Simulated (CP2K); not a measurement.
# GeClF (SMILES [F][Ge][Cl]) at PM6

What is the vertical ionisation energy of GeClF at PM6? 

Program for the calculation: CP2K 2026.2.

2 further runs of the same task are left out: 2 set aside as unsound or not needed. Runs told in other sessions of the task aren't counted.

## Step 1: The system as given

GeClF: 3 atoms, total charge 0, spin state singlet. SMILES: `[F][Ge][Cl]`. The shape is that of a PBE0-D4/def2-TZVP optimisation.

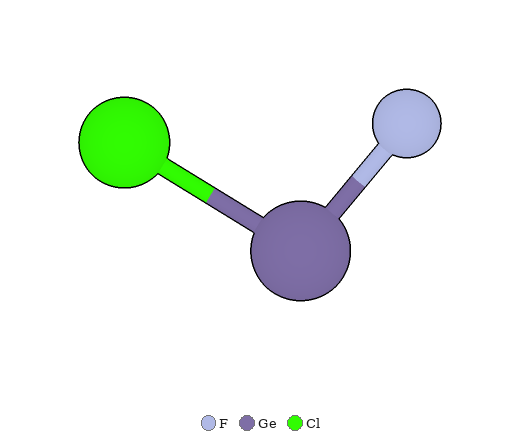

Viewed from a chosen angle; fluorine light blue, germanium purple, chlorine green.

## Step 2: A single-point energy at PM6

molecule.xyz reads:

```xyz
3

F      0.110400     1.418700     0.206200
Ge    -0.762800     0.035600    -0.410300
Cl     0.641600    -1.519100     0.191000
```

gas.inp reads:

```
&GLOBAL
  PROJECT gas
  RUN_TYPE ENERGY
  PRINT_LEVEL MEDIUM
&END

&FORCE_EVAL
  METHOD Quickstep
  &DFT
    &QS
      METHOD PM6
      EPS_DEFAULT 1.0E-10
      &SE
        &COULOMB
          CUTOFF [angstrom] 50
          RC_RANGE [angstrom] 0
        &END
        &EXCHANGE
          CUTOFF [angstrom] 50
          RC_RANGE [angstrom] 0
        &END
      &END
    &END
    &POISSON
      PERIODIC NONE
      POISSON_SOLVER ANALYTIC
    &END
    &SCF
      SCF_GUESS ATOMIC
      EPS_SCF 1.0E-07
      MAX_SCF 100
      ADDED_MOS 2
      &DIAGONALIZATION
        ALGORITHM STANDARD
      &END
      &MIXING
        METHOD DIRECT_P_MIXING
        ALPHA 0.4
      &END
    &END
    &PRINT
      &MOMENTS
        PERIODIC F
        REFERENCE COM
        MAX_MOMENT 1
      &END
      &MO ON
        ENERGIES T
        OCCUPATION_NUMBERS T
        NDIGITS 6
        &EACH
          QS_SCF 0
        &END
        ADD_LAST NUMERIC
      &END
      &HIRSHFELD OFF
      &END
    &END
  &END
  &SUBSYS
    &CELL
      ABC 11.4 12.9 10.6
      PERIODIC NONE
    &END
    &TOPOLOGY
      COORD_FILE_NAME molecule.xyz
      COORD_FILE_FORMAT XYZ
      &CENTER_COORDINATES
      &END
    &END
  &END
&END
```

Run with:

```bash
$ OMP_NUM_THREADS=1 cp2k.psmp gas.inp > gas.out
```

Log:

```text
CP2K| version string:                                       CP2K version 2026.2
[...]
 GLOBAL| Method name                                                        CP2K
[...]
 GLOBAL| Run type                                                         ENERGY
[...]
                             - Atoms:                                          3
[...]
                             - Spherical basis functions:                     17
[...]
 Number of electrons:                                                         18
[...]
     1 P_Mix/Diag. 0.40E+00    0.0     0.91195269       -28.0258939714 -2.80E+01
[...]
    20 DIIS/Diag.  0.68E-07    0.0     0.00000008       -29.6792306715  3.55E-14
  *** SCF run converged in    20 steps ***
  Core-core repulsion energy [eV]:                            547.31385670505495
  Core Hamiltonian energy [eV]:                             -1349.05641023406747
  Two-electron integral energy [eV]:                          -11.74076968104595
  Electronic energy [eV]:                                   -1354.92679507459047
  Total energy [eV]:                                         -807.61293836953541
  Atomic reference energy [eV]:                               803.69691916840748
  Heat of formation [kcal/mol]:                               -90.30555525313886
[...]
 SE_DIPOLE| Moment [Debye]          3.09526989       0.28434339       1.70843849
 SE_DIPOLE| Derivative [a.u.]       0.00000000       0.00000000       0.00000000
 ENERGY| Total FORCE_EVAL ( QS ) energy [hartree]            -29.679230671502566
[...]
```

It took 0.83 s on 1 thread of Intel Xeon 6975P-C (Granite Rapids), shared host; peak memory 0.19 GiB.

## Step 3: The doublet cation at the same level

molecule.xyz is that of step 2.

job.inp reads:

```
&GLOBAL
   PROJECT job
   RUN_TYPE ENERGY
   PRINT_LEVEL MEDIUM
&END GLOBAL

&FORCE_EVAL
   METHOD QS
   &DFT
      CHARGE 1
      MULTIPLICITY 2
      UKS T
      &QS
         METHOD PM6
         EPS_DEFAULT 1.0E-10
         &SE
            &COULOMB
               CUTOFF [angstrom] 50
               RC_RANGE [angstrom] 0
            &END COULOMB
            &EXCHANGE
               CUTOFF [angstrom] 50
               RC_RANGE [angstrom] 0
            &END EXCHANGE
         &END SE
      &END QS
      &POISSON
         PERIODIC NONE
         POISSON_SOLVER ANALYTIC
      &END POISSON
      &SCF
         SCF_GUESS ATOMIC
         EPS_SCF 1.0E-07
         MAX_SCF 100
         ADDED_MOS 2
         &DIAGONALIZATION
            ALGORITHM STANDARD
         &END DIAGONALIZATION
         &MIXING
            METHOD DIRECT_P_MIXING
            ALPHA 0.4
         &END MIXING
      &END SCF
      &PRINT
         &MOMENTS
            PERIODIC F
            REFERENCE COM
            MAX_MOMENT 1
         &END MOMENTS
         &MO ON
            ENERGIES T
            OCCUPATION_NUMBERS T
            NDIGITS 6
            &EACH
               QS_SCF 0
            &END EACH
            ADD_LAST NUMERIC
         &END MO
         &HIRSHFELD OFF
         &END HIRSHFELD
      &END PRINT
   &END DFT
   &SUBSYS
      &CELL
         ABC 11.4 12.9 10.6
         PERIODIC NONE
      &END CELL
      &TOPOLOGY
         COORD_FILE_NAME molecule.xyz
         COORD_FILE_FORMAT XYZ
         &CENTER_COORDINATES
         &END CENTER_COORDINATES
      &END TOPOLOGY
   &END SUBSYS
&END FORCE_EVAL
```

Run with:

```bash
$ OMP_NUM_THREADS=1 cp2k.psmp -i job.inp -o job.out
```

Log:

```text
CP2K| version string:                                       CP2K version 2026.2
[...]
 GLOBAL| Method name                                                        CP2K
[...]
 GLOBAL| Run type                                                         ENERGY
[...]
                             - Atoms:                                          3
[...]
                             - Spherical basis functions:                     17
[...]
 Number of electrons:                                                          9
[...]
     1 P_Mix/Diag. 0.40E+00    0.0     0.52311448       -28.4322985255 -2.84E+01
[...]
    25 DIIS/Diag.  0.72E-07    0.0     0.00000006       -29.3152041100 -8.53E-14
  *** SCF run converged in    25 steps ***
  Core-core repulsion energy [eV]:                            547.31385670505495
  Core Hamiltonian energy [eV]:                             -1302.54048124717565
  Two-electron integral energy [eV]:                          -84.96129465704993
  Electronic energy [eV]:                                   -1345.02112857570069
  Total energy [eV]:                                         -797.70727187064574
  Atomic reference energy [eV]:                               803.69691916840748
  Heat of formation [kcal/mol]:                               138.12455894982207
[...]
 SE_DIPOLE| Moment [Debye]          4.22958880       0.38347626       2.33400386
 SE_DIPOLE| Derivative [a.u.]       0.00000000       0.00000000       0.00000000
 ENERGY| Total FORCE_EVAL ( QS ) energy [hartree]            -29.315204110005105
[...]
```

Wall time 0.85 s (1 thread of Intel Xeon 6975P-C (Granite Rapids), shared host); peak memory 0.19 GiB.

## Step 4: Results

Level: PM6.

| quantity | value |
| --- | --- |
| singlet GeClF: total energy | -29.67923 Eh |
| singlet GeClF: dipole moment | 3.55 D |
| singlet GeClF: HOMO energy | -9.99 eV |
| singlet GeClF: LUMO energy | -1.33 eV |
| singlet GeClF: HOMO–LUMO gap | 8.66 eV |
| singlet GeClF: heat of formation | -90.3 kcal/mol |
| doublet cation: total energy | -29.31520 Eh |
| doublet cation: HOMO energy (highest over α and β) | -16.05 eV |
| doublet cation: LUMO energy (lowest over α and β) | -9.82 eV |
| doublet cation: heat of formation | 138.1 kcal/mol |
| vertical ionisation energy (to the doublet cation) | 9.906 eV |

**Reading.** The vertical ionisation energy comes to 9.91 eV (956 kJ/mol).
